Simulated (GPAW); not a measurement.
# The basis that the transmission of H2 in line between two Sc chains needs, part 2 of 2

Wanted: the zero-bias transmission of H2 in line between two Sc chains on a ladder of levels, with run times.

GPAW 26.7.0; GPAW LCAO, PAW setups; Landauer transmission from Green's functions with principal layers (ASE), zero bias.

So far, transmission at the Fermi level (one spin): step 2 (GPAW, dzp, PBE, GPAW) 1.24; step 3 (basis szp(dzp), PBE, GPAW) 0.716; step 4 (basis sz(dzp), PBE, GPAW) 0.553; step 5 (RPBE) 1.00.

## 7. The levels side by side (continued)

The transmission, zone mean, sum over the listed spins by energy, zero at the Fermi level:

| energy (eV) | dzp | szp | sz | dzp-RPBE |
| --- | --- | --- | --- | --- |
| -2.0000 | 0.408 | 0.445 | 0.516 | 0.423 |
| -1.7500 | 0.495 | 0.508 | 0.549 | 0.525 |
| -1.6500 | 0.499 | 0.506 | 0.539 | 0.529 |
| -1.5000 | 0.481 | 0.482 | 0.506 | 0.507 |
| -1.2500 | 0.405 | 0.404 | 0.419 | 0.419 |
| -1.0000 | 0.285 | 0.299 | 0.303 | 0.293 |
| -0.7500 | 0.154 | 0.187 | 0.184 | 0.160 |
| -0.5000 | 0.0574 | 0.112 | 0.110 | 0.0651 |
| -0.2500 | 0.307 | 0.735 | 0.783 | 0.314 |
| -0.2000 | 0.946 | 1.01 | 1.06 | 0.908 |
| 0.0000 | 1.24 | 0.716 | 0.553 | 1.00 |
| 0.2500 | 1.77 | 1.31 | 0.976 | 1.49 |
| 0.4500 | 1.89 | 1.39 | 1.03 | 1.64 |
| 0.5000 | 2.00 | 1.09 | 1.03 | 1.75 |
| 0.5500 | 2.09 | 1.07 | 1.04 | 1.85 |
| 0.6500 | 1.50 | 1.62 | 1.07 | 1.09 |
| 0.7000 | 1.58 | 1.57 | 1.56 | 1.90 |
| 0.7500 | 1.43 | 1.31 | 1.24 | 1.57 |
| 1.0000 | 1.17 | 1.12 | 1.11 | 1.14 |
| 1.2500 | 1.14 | 1.11 | 1.10 | 1.11 |
| 1.5000 | 1.10 | 1.08 | 1.08 | 1.08 |
| 1.7500 | 0.954 | 0.980 | 0.989 | 1.05 |
| 2.0000 | 0.793 | 0.615 | 0.454 | 0.818 |

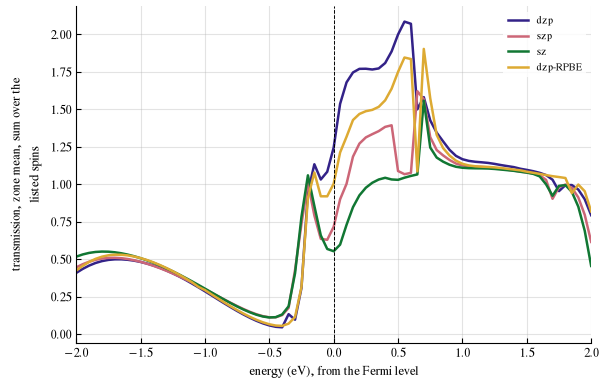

Transmission, zone mean, sum over the listed spins against energy.

## 8. A second varied run

A last run, with other settings again.

This step: GPAW LCAO, PAW setups; Landauer transmission from Green's functions with principal layers (ASE), zero bias (GPAW 26.7.0).

Input file run.py:

```python
import json
import numpy as np
from ase import Atoms
from ase.transport.calculators import TransportCalculator
from gpaw import GPAW, FermiDirac
from gpaw.lcao.tools import get_lcao_hamiltonian
from scipy.linalg import eigh

# The junction with lead layers at both ends, along the third cell vector
device = Atoms(
    ['Sc', 'Sc', 'Sc', 'Sc', 'Sc', 'Sc', 'H', 'H', 'Sc', 'Sc', 'Sc', 'Sc', 'Sc', 'Sc'],
    positions=[
        [4.50000, 4.50000, 1.40000],
        [4.50000, 4.50000, 4.20000],
        [4.50000, 4.50000, 7.00000],
        [4.50000, 4.50000, 9.80000],
        [4.50000, 4.50000, 12.60000],
        [4.50000, 4.50000, 15.40000],
        [4.50000, 4.50000, 16.98440],
        [4.50000, 4.50000, 17.83440],
        [4.50000, 4.50000, 19.41880],
        [4.50000, 4.50000, 22.21880],
        [4.50000, 4.50000, 25.01880],
        [4.50000, 4.50000, 27.81880],
        [4.50000, 4.50000, 30.61880],
        [4.50000, 4.50000, 33.41880]],
    cell=[[9.0, 0.0, 0.0], [0.0, 9.0, 0.0], [0.0, 0.0, 34.8188]],
    pbc=True)

# One principal layer of the lead: the first 4 atoms of the device
lead = Atoms(
    ['Sc', 'Sc', 'Sc', 'Sc'],
    positions=[
        [4.50000, 4.50000, 1.40000],
        [4.50000, 4.50000, 4.20000],
        [4.50000, 4.50000, 7.00000],
        [4.50000, 4.50000, 9.80000]],
    cell=[[9.0, 0.0, 0.0], [0.0, 9.0, 0.0], [0.0, 0.0, 11.2]],
    pbc=True)

settings = dict(mode='lcao', basis='dzp', xc='PBE', h=0.2,
                occupations=FermiDirac(0.1), maxiter=100,
                mixer=dict(beta=0.1, nmaxold=8, weight=100.0),
                convergence=dict(density=0.0001))
energies = np.arange(-2, 2 + 1e-9, 0.05)
eta = 0.2
n1, n2 = 1, 1
# k and -k transmit alike, so half of the mesh across the current serves
mesh = [(i, j) for i in range(n1) for j in range(n2) if (i, j) <= (-i % n1, -j % n2)]
weights = np.array([1 if (i, j) == (-i % n1, -j % n2) else 2 for i, j in mesh]) / (n1 * n2)

# [... helper functions left out ...]
fermi_lead = ground_state(lead, (1, 1, 10), 'lead.txt')
fermi_device = ground_state(device, (1, 1, 3), 'device.txt')
# [... loop over the mesh left out, but for ...]
        # Shift the lead onto the potential of the device's first layer
        shift = ((H[:, 0, 0] - H0[:, 0, 0]) / S0[0, 0]).real.mean()
# [...]
kT = 8.617333e-5 * 200
bias = [0.1, 0.2, 0.5, 1.0, 1.5, 2.0]
# [... integrals and printing left out ...]
```

On the command line:

```sh
OMP_NUM_THREADS=1 OPENBLAS_NUM_THREADS=1 python run.py
```

The log of the run:

```text
basis functions: device 358, principal layer 116
Fermi level: lead -1.5909 eV, device -1.5973 eV; lead shifted by 0.0036 eV
largest coupling past the next layer 1.53e-08 eV, largest misfit of the first layer 0.026 eV
  E-E_F (eV)   T (one spin)  [channel counts left out]
    -2.000    6.5217e-03
    -1.950    7.9424e-03
    -1.900    9.4329e-03
    -1.850    1.0955e-02
    -1.800    1.2470e-02
    -1.750    1.3941e-02
    -1.700    1.5334e-02
    -1.650    1.6619e-02
    -1.600    1.7771e-02
    -1.550    1.8770e-02
    -1.500    1.9599e-02
    -1.450    2.0244e-02
    -1.400    2.0696e-02
    -1.350    2.0949e-02
    -1.300    2.0996e-02
    -1.250    2.0839e-02
[...]
1.650    2.5222e-02
     1.700    2.2929e-02
     1.750    2.0676e-02
     1.800    1.8342e-02
     1.850    1.5818e-02
     1.900    1.3096e-02
     1.950    1.0289e-02
     2.000    7.5911e-03
conductance at 200 K: 0.01005 G0 a cell; thermopower -26.49 uV/K
current from the zero-bias T(E) at 0.1 V: 0.077311 uA
current from the zero-bias T(E) at 0.2 V: 0.1517 uA
current from the zero-bias T(E) at 0.5 V: 0.36469 uA
current from the zero-bias T(E) at 1.0 V: 0.85391 uA
current from the zero-bias T(E) at 1.5 V: 1.6371 uA
current from the zero-bias T(E) at 2.0 V: 2.6876 uA
```

It took 2.5 min on 1 thread of Arm Neoverse V2, shared host; peak memory 1.3 GiB.

The run finished. A setting was moved off its sound value on purpose, so it serves as a test and not as the result.

The fault put into the input: a broadening of tenths of an eV (eta = 0.2).

Side by side:

| quantity | this run | sound run | difference |
| --- | --- | --- | --- |
| conductance (G₀) | 0.010050 | 1.2718 | -1.26 |
| transmission at the Fermi level (one spin) | 0.010239 | 1.2446 | -1.23 |

One result that differs is the conductance, 0.0100 G₀ against 1.27 G₀.

## 9. Results

```json
{"conductance": "1.27 G₀", "transmission at the Fermi level, mean of the spins": "1.24"}
```

In the dzp basis the junction conducts 1.27 G₀ at 200 K, with T = 1.24 a spin at the Fermi level; no smaller basis tried comes within 10 % of that conductance. At the Fermi level the three most open eigenchannels pass 0.62, 0.30 and 0.30. Measured against the first run (dzp), the nearest curve is that of dzp-RPBE (r.m.s. 0.13) and the farthest that of sz (0.37). Over the compared runs wall time goes from 76 s (sz) to 158 s (dzp), on a shared host. The geometry was built from estimated bond lengths and not relaxed, so the numbers describe this model structure. The run had no spin polarisation, so a magnetic state, which chains and small molecules with open shells often have, wasn't tested. An evenly spaced straight chain is an idealisation: free chains tend to dimerise, zigzag or, where a band edge lies near the Fermi level, turn magnetic. The currents use the zero-bias T(E) throughout, which holds only while the bias is small against the distance to the nearest feature. The thermopower isn't quoted: it samples T(E) farther from the Fermi level than the conductance does, and the energy grid wasn't tested for it.

[Logs are printed without paths, hosts, clocks, repeated set-up lines and the standing remarks that a program may print on its own settings, such as how far it seeks lower states.]

[Hosts, paths, dates, database ids (printed as entryN), source tags and the programs' standing remarks are cut or masked in the printed files.]
